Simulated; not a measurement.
# The 2H-WSe2 bilayer (2H stacking) between two gates

Wanted: Fermi level and gate voltage of the 2H-WSe2 bilayer (2H stacking) as it is charged.

Method: plane-wave DFT, PBE-D3(BJ), built-in PAW (set soft_1); PAW set soft_1, in the first sound run; inputs show where later runs differ.

## (1) The structure

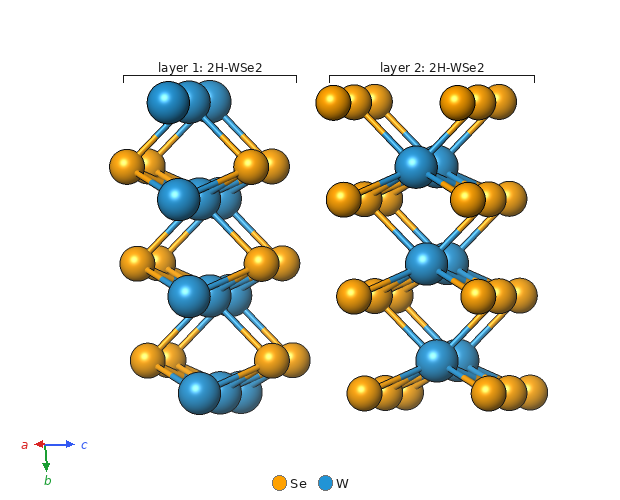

The starting structure, seen from the side, with the c axis across the page (selenium orange, tungsten blue). 2×3×1 cells are drawn. Bonds to atoms that aren't drawn are left out. Some periodic images of atoms are drawn too.

The cell holds 6 atoms: 4 Se and 2 W. Cell: a = 3.320 Å, b = 3.320 Å, c = 52.181 Å, α = 90.0°, β = 90.0°, γ = 120.0°. Regions: layer 1: 2H-WSe2, 3 atoms (2 Se and 1 W); layer 2: 2H-WSe2, 3 atoms (2 Se and 1 W). Vacuum lies along c.

As a file:

```cif
data_structure
_symmetry_space_group_name_H-M 'P 1'
_symmetry_Int_Tables_number 1
_cell_length_a 3.3200
_cell_length_b 3.3200
_cell_length_c 52.1807
_cell_angle_alpha 90.000
_cell_angle_beta 90.000
_cell_angle_gamma 120.000
_cell_volume 498.10
loop_
_atom_site_label
_atom_site_type_symbol
_atom_site_fract_x
_atom_site_fract_y
_atom_site_fract_z
_atom_site_occupancy
Se1 Se 0.33333 0.66667 0.39861 1
W2 W 0.00000 0.00000 0.43446 1
Se3 Se 0.33333 0.66667 0.47030 1
Se4 Se 0.00000 0.00000 0.52970 1
W5 W 0.33333 0.66667 0.56554 1
Se6 Se 0.00000 0.00000 0.60139 1
```

## (2) Relaxation

The starting cell is a guess, so the in-plane lattice and the atoms are relaxed first, with the slab cut off from its images along the normal.

Input file input.yaml:

```yaml
crystal:
  lattice:
    - [3.32, 0.0, 0.0]
    - [-1.66, 2.8752043406, 0.0]
    - [0.0, 0.0, 52.180695867]
  atoms:
    - { symbol: Se, position: [0.3333333333, 0.6666666667, 0.3986148451] }
    - { symbol: W, position: [0.0, 0.0, 0.4344551867] }
    - { symbol: Se, position: [0.3333333333, 0.6666666667, 0.4702955284] }
    - { symbol: Se, position: [0.0, 0.0, 0.5297044716] }
    - { symbol: W, position: [0.3333333333, 0.6666666667, 0.5655448133] }
    - { symbol: Se, position: [0.0, 0.0, 0.6013851549] }
  periodic: [true, true, false]
kpoints:
  mp_grid: { grid: [12, 12, 1] }
hamiltonian:
  xc: pbe
  dispersion: d3bj
  pseudopotentials: { kind: paw, paw: { folder: soft_1 } }
scf:
  occupations: { method: fermi_dirac, width: 0.05 }
  convergence: { dr2_threshold: 1.0e-09 }
relax:
  f_tol: 0.004
  max_steps: 90
  cell: {}
output:
  write_potential: true
  write_density: true
  volumetric_format: npy
```

On the command line:

```sh
$ dft run input.yaml --threads 4 --pin off --max-ram 16384MiB --backend cpu --events-out ev --progress --plain --runs-dir out
```

Numbers of over 12 decimals in the logs are rounded to 6 here.

What it wrote:

```text
Warning: relax.cell: scf.convergence.dr2_threshold = 1e-9 eV is looser than the 1.41654749569e-10 eV advised for a relaxation that steers and ends on the stress (1e-10 eV for each atom of the cell: 6, times the square of relax.cell.stress_2d_tol = 0.05 N/m over 20.6 Å (the atoms' height at the walk's start and 5 Å past either face), 2.429e-2 GPa, over a crystal's default 0.05). What an SCF threshold leaves in a stress goes as its square root, and in the free energy as the threshold itself, and one threshold admits the most on a small cell: [figures from the program's tests cut] Set scf.convergence.dr2_threshold to 1.41654749569e-10 eV or tighter. [rest of the remark cut]
Engine: dft, aarch64-unknown-linux-gnu
Pseudopotentials: kind: paw
Pseudopotential: Se, paw, valence charge 16, recommended cutoff 420 eV (normal), soft_1/Se.paw
Pseudopotential: W, paw, valence charge 14, recommended cutoff 420 eV (normal), soft_1/W.paw
Functional definition: PBE
  parameter kappa = 0.804
  parameter beta = 0.066725
  exchange = pbe_x(kappa = kappa, mu = beta*pi^2/3)
  correlation = pbe_c(beta = beta)
Crystal: 6 atoms, lattice volume = 498.100 Å³
Basis set: ecut = 420 eV, 9895 PW (Γ), exchange–correlation on 48×48×720 points (8 copies of the dense FFT grid, shifted against one another)
Bands: 56, of which v1, the nominal top of the filled ones, is band 46 counted from 1 (45 counted from 0)
Symmetry: 12 space group operations
Space group: P-3m1 (ITA 164), of the structure as read, at distance tolerance 7.9e-5 Å
k-points: 19 of 144
Non-local potential: Se, projectors of the file, l = 0: 2, l = 1: 2, l = 2: 3, l = 3: 1
Non-local potential: W, projectors of the file, l = 0: 3, l = 1: 2, l = 2: 2, l = 3: 1
PAW form: soft (Blöchl's): semilocal exchange-correlation on the pseudo side does not see the compensation charge
PAW one-centre angular grid: Se, 590 points (default); XC on 64 Gauss nodes
PAW one-centre angular grid: W, 590 points (default); XC on 64 Gauss nodes
Initial density: superposition of atomic densities (neutral atoms: chi_scale 0, normalization atom)
Initial wavefunctions: pseudopotential atomic-orbital guess
Functional: x = pbe(κ = 0.804, μ = 0.219515), c = pbe(β = 0.066725)
iter 1 solved again at ethr=2.24e-3 eV; its pass at ethr=3.10e-3 eV (dr2=2.06e0 eV) is discarded
SCF iter   1: F=—  HF=-42653.305074 eV  |F-HF|=—  |Δ(HF+E_count)|=         —  Δρ=1.73e-2  dr2=2.05e0  ethr=2.24e-3  ⟨swp⟩=1.9  Hψ=7753  notcnv=0
preconditioner: auto → Resta (q_TF=auto, 2.059 Å⁻¹)  ε∞=2.5  [insulator: Δε(μ)=0.935 eV  Ē_g=8.233 eV  σ=0.050 eV  W_gap=1.00  n_scr=34 (ndim 8)  ℏωp=10.0 eV  f_vac=0.725  D(μ)=0.00/eV (n_scr^D=0)  ε∞_Penn≈2.5  vacuum switching on, ρ_ref=4.9e-3 e/Å³]
SCF iter   2: F=—  HF=-42652.781547 eV  |F-HF|=—  |Δ(HF+E_count)|=   5.24e-1  Δρ=7.39e-3  dr2=4.16e-1  ethr=2.22e-3  ⟨swp⟩=3.4  Hψ=2054  notcnv=0
SCF iter   3: F=—  HF=-42652.814962 eV  |F-HF|=—  |Δ(HF+E_count)|=   3.34e-2  Δρ=7.10e-3  dr2=9.41e-1  ethr=4.52e-4  ⟨swp⟩=4.4  Hψ=2193  notcnv=0  defer=12
SCF iter   4: F=—  HF=-42652.710286 eV  |F-HF|=—  |Δ(HF+E_count)|=   1.05e-1  Δρ=1.90e-3  dr2=1.91e-2  ethr=4.52e-4  ⟨swp⟩=3.5  Hψ=1704  notcnv=0  defer=42
SCF iter   5: F=—  HF=-42652.714291 eV  |F-HF|=—  |Δ(HF+E_count)|=   4.00e-3  Δρ=1.05e-3  dr2=6.95e-2  ethr=2.08e-5  ⟨swp⟩=3.4  Hψ=2035  notcnv=0  defer=42
SCF iter   6: F=—  HF=-42652.709628 eV  |F-HF|=—  |Δ(HF+E_count)|=   4.66e-3  Δρ=2.76e-4  dr2=3.03e-4  ethr=2.08e-5  ⟨swp⟩=2.8  Hψ=1584  notcnv=0  defer=42
SCF iter   7: F=—  HF=-42652.709748 eV  |F-HF|=—  |Δ(HF+E_count)|=   1.20e-4  Δρ=9.71e-5  dr2=4.10e-5  ethr=3.29e-7  ⟨swp⟩=3.6  Hψ=2216  notcnv=0  defer=42
SCF iter   8: F=—  HF=-42652.709743 eV  |F-HF|=—  |Δ(HF+E_count)|=   5.23e-6  Δρ=1.90e-5  dr2=2.47e-6  ethr=4.45e-8  ⟨swp⟩=3.0  Hψ=2233  notcnv=0  defer=42
SCF iter   9: F=—  HF=-42652.709636 eV  |F-HF|=—  |Δ(HF+E_count)|=   1.07e-4  Δρ=8.14e-6  dr2=3.78e-7  ethr=2.68e-9  ⟨swp⟩=3.1  Hψ=2028  notcnv=0  defer=42
SCF iter  10: F=—  HF=-42652.709637 eV  |F-HF|=—  |Δ(HF+E_count)|=   3.55e-7  Δρ=2.21e-6  dr2=5.08e-8  ethr=4.11e-10  ⟨swp⟩=3.0  Hψ=2166  notcnv=0  defer=42
SCF iter  11: F=—  HF=-42652.709637 eV  |F-HF|=—  |Δ(HF+E_count)|=   1.42e-8  Δρ=6.00e-7  dr2=2.56e-9  ethr=5.52e-11  ⟨swp⟩=3.2  Hψ=2267  notcnv=0  defer=42
SCF iter  12: F=—  HF=-42652.709637 eV  |F-HF|=—  |Δ(HF+E_count)|=   6.92e-9  Δρ=4.46e-7  dr2=4.26e-9  ethr=1.09e-12  ⟨swp⟩=12.3  Hψ=7540  notcnv=0
SCF iter  13: F=—  HF=-42652.709637 eV  |F-HF|=—  |Δ(HF+E_count)|=  4.22e-10  Δρ=2.84e-7  dr2=1.71e-9  ethr=2.78e-12  ⟨swp⟩=2.0  Hψ=1350  notcnv=0  defer=42
SCF iter  14: F=-42652.709637 eV  HF=-42652.709637 eV  |F-HF|=4.66e-10  |Δ(HF+E_count)|=  4.00e-10  Δρ=1.27e-7  dr2=3.21e-10  ethr=1.09e-12  ⟨swp⟩=9.3  Hψ=5804  notcnv=0
SCF 1 converged in 14 iterations: F = -42652.709637 eV  dr2 = 3.21e-10
  greatest PAW one-centre occupation: 1.000 electrons in one spin orbital (limit 2), on the Se atom at site 3 (counted from 0), in its partial waves of l = 2
relax step   1: F+E_penalty+E_count = -42652.70963670 eV  Δ(F+E_penalty+E_count) = +0.000e0 eV  max|allowed force component| = 2.631e0 eV/Å  Δτ_max = 0.0000 Å  P = -13.441 N/m  Ω = 498.100 Å³  fix = [c, alpha, beta]  reactions: c -0.000 N/m  (14 SCF iters, accepted)
Crystal: 6 atoms, lattice volume = 489.903 Å³
Basis set: ecut = 420 eV, 9763 PW (Γ), exchange–correlation on 48×48×720 points (8 copies of the dense FFT grid, shifted against one another)
Initial density: handed on by an earlier stage of this run
Initial wavefunctions: those handed on with the density
iter 1 solved again at ethr=6.79e-4 eV; its pass at ethr=3.10e-3 eV (dr2=6.24e-1 eV) is discarded
SCF iter   1: F=—  HF=-42653.947919 eV  |F-HF|=—  |Δ(HF+E_count)|=         —  Δρ=8.02e-3  dr2=6.30e-1  ethr=6.79e-4  ⟨swp⟩=2.0  Hψ=6452  notcnv=0
preconditioner: auto → Resta (q_TF=auto, 2.065 Å⁻¹)  ε∞=2.3  [insulator: Δε(μ)=1.498 eV  Ē_g=8.760 eV  σ=0.050 eV  W_gap=1.00  n_scr=34 (ndim 8)  ℏωp=10.1 eV  f_vac=0.737  D(μ)=0.00/eV (n_scr^D=0)  ε∞_Penn≈2.3  vacuum switching on, ρ_ref=5.6e-3 e/Å³]
SCF iter   2: F=—  HF=-42653.914202 eV  |F-HF|=—  |Δ(HF+E_count)|=   3.37e-2  Δρ=5.51e-3  dr2=4.63e-1  ethr=6.79e-4  ⟨swp⟩=3.9  Hψ=1979  notcnv=0
SCF iter   3: F=—  HF=-42653.850486 eV  |F-HF|=—  |Δ(HF+E_count)|=   6.37e-2  Δρ=2.43e-3  dr2=2.55e-2  ethr=5.03e-4  ⟨swp⟩=3.6  Hψ=1845  notcnv=0  defer=50
SCF iter   4: F=—  HF=-42653.845666 eV  |F-HF|=—  |Δ(HF+E_count)|=   4.82e-3  Δρ=5.42e-4  dr2=1.38e-3  ethr=2.78e-5  ⟨swp⟩=3.5  Hψ=1875  notcnv=0  defer=56
[...]
SCF iter   8: F=—  HF=-42653.884028 eV  |F-HF|=—  |Δ(HF+E_count)|=   1.11e-4  Δρ=8.89e-6  dr2=6.54e-7  ethr=3.20e-9  ⟨swp⟩=3.5  Hψ=2062  notcnv=0  defer=28
SCF iter   9: F=—  HF=-42653.884028 eV  |F-HF|=—  |Δ(HF+E_count)|=   2.46e-7  Δρ=2.61e-6  dr2=6.18e-8  ethr=7.11e-10  ⟨swp⟩=3.5  Hψ=1988  notcnv=0  defer=30
SCF iter  10: F=—  HF=-42653.884028 eV  |F-HF|=—  |Δ(HF+E_count)|=   9.99e-8  Δρ=7.37e-7  dr2=5.61e-9  ethr=6.71e-11  ⟨swp⟩=3.2  Hψ=1897  notcnv=0  defer=30
SCF iter  11: F=-42653.884028 eV  HF=-42653.884028 eV  |F-HF|=3.78e-10  |Δ(HF+E_count)|=   4.56e-9  Δρ=1.59e-7  dr2=7.26e-10  ethr=1.09e-12  ⟨swp⟩=12.5  Hψ=7848  notcnv=0
SCF 3 converged in 11 iterations: F = -42653.884028 eV  dr2 = 7.26e-10
relax step   3: F+E_penalty+E_count = -42653.88402843 eV  Δ(F+E_penalty+E_count) = -3.845e-2 eV  max|allowed force component| = 3.736e-2 eV/Å  Δτ_max = 0.1947 Å  P = +0.582 N/m  Ω = 484.277 Å³  energy of the carried Pulay correction = +6.206e-4 eV  fix = [c, alpha, beta]  reactions: c +0.000 N/m  (11 SCF iters, accepted)
[...]
relax step   4: F+E_penalty+E_count = -42653.88339626 eV  Δ(F+E_penalty+E_count) = +6.322e-4 eV  max|allowed force component| = 3.132e-2 eV/Å  Δτ_max = 0.0871 Å  P = -0.235 N/m  Ω = 487.948 Å³  energy of the carried Pulay correction = +4.541e-4 eV  fix = [c, alpha, beta]  (10 SCF iters, rejected (line search))
[...]
relax step   5: F+E_penalty+E_count = -42653.88619486 eV  Δ(F+E_penalty+E_count) = -2.166e-3 eV  max|allowed force component| = 7.073e-3 eV/Å  Δτ_max = 0.0305 Å  P = +0.024 N/m  Ω = 486.690 Å³  energy of the carried Pulay correction = +5.110e-4 eV  fix = [c, alpha, beta]  reactions: c +0.000 N/m  (11 SCF iters, accepted)
[...]
relax step   6: F+E_penalty+E_count = -42653.88619949 eV  Δ(F+E_penalty+E_count) = -4.630e-6 eV  max|allowed force component| = 1.434e-2 eV/Å  Δτ_max = 0.0158 Å  P = +0.024 N/m  Ω = 486.836 Å³  energy of the carried Pulay correction = +5.044e-4 eV  fix = [c, alpha, beta]  reactions: c +0.000 N/m  (9 SCF iters, accepted)
[...]
relax step   7: F+E_penalty+E_count = -42653.88626631 eV  Δ(F+E_penalty+E_count) = -6.681e-5 eV  max|allowed force component| = 1.168e-3 eV/Å  Δτ_max = 0.0067 Å  P = -0.004 N/m  Ω = 486.832 Å³  energy of the carried Pulay correction = +5.046e-4 eV  fix = [c, alpha, beta]  reactions: c -0.000 N/m  (9 SCF iters, accepted)
Initial wavefunctions: pseudopotential atomic-orbital guess (no wavefunctions were taken with the density)
iter 1 solved again at ethr=3.90e-7 eV; its pass at ethr=3.10e-3 eV (dr2=3.59e-4 eV) is discarded
SCF iter   1: F=—  HF=-42653.885733 eV  |F-HF|=—  |Δ(HF+E_count)|=         —  Δρ=1.90e-5  dr2=2.91e-7  ethr=3.90e-7  ⟨swp⟩=7.3  Hψ=10923  notcnv=0
eigensolver tolerance schedule: the retry pair's looser diagonalisation over-reported the residual by 1230.55 of it (diagonalisation noise at 0.18 of the residual, at the tolerance the schedule requests for it); recorded, not acted on — ethr = c·dr2/N_el stays at c = 1.0e-1
preconditioner: auto → Resta (q_TF=auto, 2.067 Å⁻¹)  ε∞=2.3  [insulator: Δε(μ)=1.284 eV  Ē_g=8.866 eV  σ=0.050 eV  W_gap=1.00  n_scr=34 (ndim 8)  ℏωp=10.1 eV  f_vac=0.743  D(μ)=0.00/eV (n_scr^D=0)  ε∞_Penn≈2.3  vacuum switching on, ρ_ref=5.7e-3 e/Å³]
SCF iter   2: F=—  HF=-42653.885630 eV  |F-HF|=—  |Δ(HF+E_count)|=   1.02e-4  Δρ=9.83e-6  dr2=7.94e-8  ethr=3.17e-10  ⟨swp⟩=4.6  Hψ=2852  notcnv=0
SCF iter   3: F=—  HF=-42653.885630 eV  |F-HF|=—  |Δ(HF+E_count)|=   7.24e-8  Δρ=1.98e-6  dr2=3.23e-8  ethr=8.63e-11  ⟨swp⟩=3.0  Hψ=2248  notcnv=0
SCF iter   4: F=—  HF=-42653.885630 eV  |F-HF|=—  |Δ(HF+E_count)|=   3.06e-9  Δρ=8.52e-7  dr2=9.15e-9  ethr=3.52e-11  ⟨swp⟩=3.7  Hψ=2224  notcnv=0
SCF iter   5: F=-42653.885630 eV  HF=-42653.885630 eV  |F-HF|=5.38e-10  |Δ(HF+E_count)|=  8.15e-10  Δρ=2.64e-7  dr2=6.01e-10  ethr=1.09e-12  ⟨swp⟩=16.4  Hψ=9048  notcnv=0
SCF 8 converged in 5 iterations: F = -42653.885630 eV  dr2 = 6.01e-10
relax step   8: F+E_penalty+E_count = -42653.88563045 eV  Δ(F+E_penalty+E_count) = +6.359e-4 eV  max|allowed force component| = 1.013e-3 eV/Å  Δτ_max = 0.0000 Å  P = +0.005 N/m  Ω = 486.832 Å³  fix = [c, alpha, beta]  reactions: c +0.000 N/m  stress off target by 4.73e-3 N/m on what of the cell is left free  SCF on the basis re-selected at this cell (its energy is not comparable with the rows above)  (5 SCF iters)
basis re-selected at this cell: Δ(F+E_penalty+E_count) = +6.359e-4 eV, ΔP = +0.009 N/m vs the last step (what re-selecting the basis moved, of the pressure what is left beyond the Pulay correction that the steps carried, after the strain that the cell walked since its last selection, with what the two solves' SCF thresholds leave and, on support functions, any second-order correction that the steps lacked; it is no m [...]
SCF converged after 5 iterations
Free energy (F): -42653.885630 eV
Harris-Foulkes:  -42653.885630 eV  (|F-HF|=5.38e-10)
Internal energy: -42653.885630 eV  (E = F + TS)
E sigma→0 (E₀):  -42653.885630 eV
Entropy (-TS):   -0.000000 eV (-0.000 meV/atom)
Fermi energy:    -4.312235 eV
--- Per-component energies (eV) ---
  E_band       = -3312.720726
  E_kinetic    = 1289.356019
  E_local      = -749192.403844  (includes V_loc(G=0)·N_el)
  E_nonlocal   = -1467.616898
  E_hartree    = 373980.086039
  E_xc         = -877.604643
  E_vxc        = -826.824549  (∫ρ·V_xc dr)
  E_paw        = -25675.034476  (= ΣΔE_a)
  E_vpaw       = -1075.404022  (= ΣTr[D̂ρ^β])
  E_aug_tail   = -0.001239  (compensation charges beyond the density's cutoff)
  E_ewald      = 359291.753602
  E_disp       = -2.420191  (pairwise vdW)
  E_smearing   = -0.000000  (= −TS)
  E_closure    = -0.000000  (closes the sum)
  Σ components = -42653.885630   (vs F -42653.885630, Δ=0.00e0)
--- Forces (eV/Å), atoms counted from 1 ---
  atom   1  Se     0.00000000    -0.00000000     0.00075879
  atom   2  W      0.00000000     0.00000000    -0.00073190
  atom   3  Se    -0.00000000    -0.00000000    -0.00101297
  atom   4  Se     0.00000000     0.00000000     0.00101297
  atom   5  W      0.00000000    -0.00000000     0.00073190
  atom   6  Se     0.00000000     0.00000000    -0.00075879
  max |Σ_I F_I| component: 1.97e-17 eV/Å
--- 2D stress c σ (N/m, compression-positive) ---
        0.004734       0.000000       0.000000
       -0.000000       0.004734       0.000000
        0.000000       0.000000       0.000000
  P = ½ c Tr σ = 0.0047 N/m
--- Band table (eV; the first three rows and the last of 19) ---
  k-point 0: bands = [... 42 lower, -6.2114, -6.2114, -5.6600, -4.9214, -2.1112, -2.1112, -2.0596, -2.0596, ... 6 higher]
  k-point 1: bands = [... 42 lower, -6.2705, -6.1185, -5.6561, -5.0489, -2.3622, -2.3214, -2.3012, -2.2378, ... 6 higher]
  k-point 2: bands = [... 42 lower, -6.5349, -6.2165, -5.7463, -5.4804, -3.0453, -2.7642, -2.5307, -2.4551, ... 6 higher]
  k-point 18: bands = [... 42 lower, -7.4339, -7.4339, -5.1494, -5.0004, -3.3751, -3.3751, -2.6546, -1.9813, ... 6 higher]
  the weakly bound empty levels are not read free of the cell's end (no_gap_told)
--- Relaxed structure (7 steps of the walk, 6 accepted, 1 SCFs on fresh bases) ---
  F+E_penalty+E_count = -42653.88563045 eV   max|allowed force component| = 1.013e-3 eV/Å   (the final SCF, on the basis selected at the relaxed cell)
  cell:  # Å, volume = 486.8322 Å³
    - [3.282233, 0.0, 0]
    - [-1.641116, 2.842497, 0]
    - [0, 0, 52.180695867]
  atoms:
    - { symbol: Se, position: [0.333333, 0.666667, 0.406370] }
    - { symbol: W, position: [9.25185853962003e-18, -5.08852219630634e-17, 0.438662] }
    - { symbol: Se, position: [0.333333, 0.666667, 0.470941] }
    - { symbol: Se, position: [9.251858539620039e-18, -5.088522196306338e-17, 0.529059] }
    - { symbol: W, position: [0.333333, 0.666667, 0.561338] }
    - { symbol: Se, position: [9.251858539620039e-18, -5.088522196306338e-17, 0.593630] }
```

Elapsed: 76 s, on 4 threads of Arm Neoverse V1, shared host; peak memory 1.2 GiB.

The steps of the relaxation:

| step | energy less that of the first step (eV) | largest force component (eV/Å) | volume (Å³) |
| --- | --- | --- | --- |
| 1 | 0.0000 | 2.6313 | 498.10 |
| 2 | -1.1359 | 0.1284 | 489.90 |
| 3 | -1.1744 | 0.0374 | 484.28 |
| 4 | -1.1738 | 0.0313 | 487.95 |
| 5 | -1.1766 | 0.0071 | 486.69 |
| 6 | -1.1766 | 0.0143 | 486.84 |
| 7 | -1.1766 | 0.0012 | 486.83 |
| 8* | -1.1760 | 0.0010 | 486.83 |

Relaxation steps marked * repeat the geometry before them on a plane-wave basis chosen anew for their cell, so energy and pressure can jump there. Relaxation step 4 was tried and not accepted.

The run keeps the 12 symmetry operations that it works with, so distortions that break them were not tested.

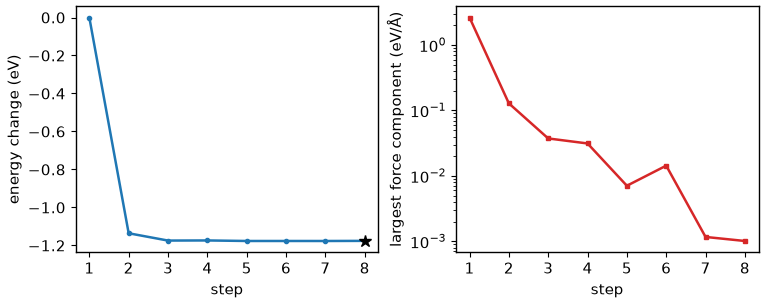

Energy and largest force along the relaxation. Stars mark steps on a basis chosen anew.

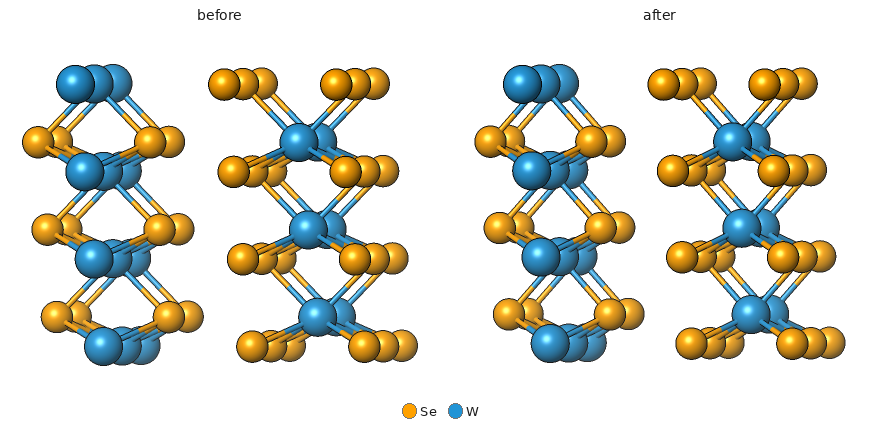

The structure before and after the relaxation, drawn at the same scale. Bonds to atoms that aren't drawn are left out.

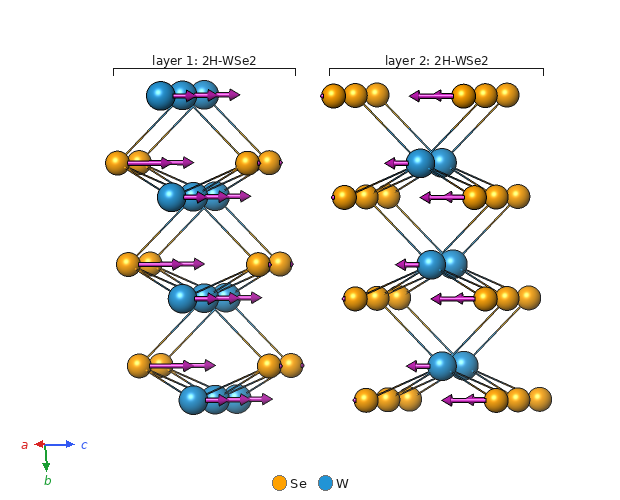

Displacements in the relaxation, exaggerated, measured against the changing cell; the longest in the cell stands for 0.40 Å. Bonds to atoms that aren't drawn are left out. 2×3×1 cells are drawn. Some periodic images of atoms are drawn too.

| cell as run | before | after | change |
| --- | --- | --- | --- |
| a (Å) | 3.320 | 3.282 | -1.1 % |
| b (Å) | 3.320 | 3.282 | -1.1 % |

The atoms that moved most (Å, along periodic axes as changes of fractional coordinates times the final cell, across vacuum about the mean position):

| atom | dx | dy | dz | length |
| --- | --- | --- | --- | --- |
| Se1 | 0.000 | 0.000 | 0.405 | 0.405 |
| Se6 | 0.000 | 0.000 | -0.405 | 0.405 |
| W5 | 0.000 | 0.000 | -0.220 | 0.220 |
| W2 | 0.000 | 0.000 | 0.220 | 0.220 |
| Se3 | 0.000 | 0.000 | 0.034 | 0.034 |
| Se4 | 0.000 | 0.000 | -0.034 | 0.034 |

The relaxed structure:

```xyz
6
Lattice="3.2822 0.0000 0.0000 -1.6411 2.8425 0.0000 0.0000 0.0000 52.1807" Properties=species:S:1:pos:R:3
Se    0.0000    1.8950   21.2047
W     0.0000    0.0000   22.8897
Se    0.0000    1.8950   24.5740
Se    0.0000    0.0000   27.6067
W     0.0000    1.8950   29.2910
Se    0.0000    0.0000   30.9760
```

The lattice constant a goes from 3.320 to 3.282 Å.

(Continued in part 2 of 3.)

[Logs are printed without paths, hosts, clocks, repeated set-up lines and the standing remarks that a program may print on its own settings, such as how far it seeks lower states.]

[Hosts, paths, dates, database ids (printed as entryN), source tags and the programs' standing remarks are cut or masked in the printed files.]

[Maps of the electrostatic potential energy from the program leave out the sawtooth potential of an applied field or a dipole correction, so their vacuum need not be flat; planar profiles and work functions include it.]
